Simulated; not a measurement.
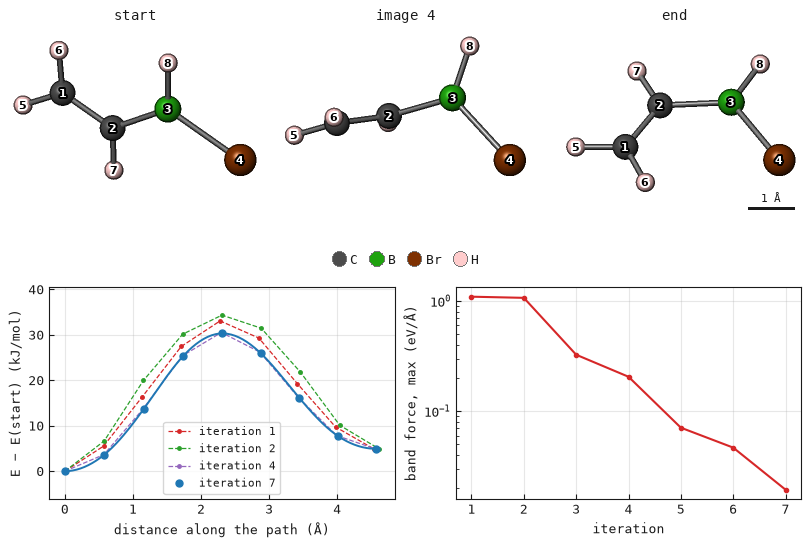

A search for the minimum-energy path of C₂H₄BBr by the nudged elastic band. Images are numbered from 0 (start) to 8 (end). The plot follows the band through its iterations. A ball-and-stick model, seen at a tilt.

Theory: RHF/def2-SVP. Settings: 7 movable images; climbing image; force threshold 0.03 eV/Å; iteration limit 60; starting path by image-dependent pair potential.

Question: How did the profile develop, and is the result final?

Answer: The result is final at these settings. The band converged in 7 iterations. The largest component of the band force went from 1.1 to 0.019 eV/Å. The climbing image converged on the top of the path. Its vibrational analysis gives one imaginary mode (176i cm⁻¹), as a transition state must have. The first iteration put the highest image at 33.1 kJ/mol. Forward barrier 30.3 kJ/mol, backward barrier 25.4 kJ/mol, with image 4 at the top; the reaction energy is +4.9 kJ/mol.

Cost: of two timed runs behind this, the shorter took 76 s of wall time and the longer 1.7 min, on one thread of Arm Neoverse V1. The hosts were shared with other jobs. The program was a development build.
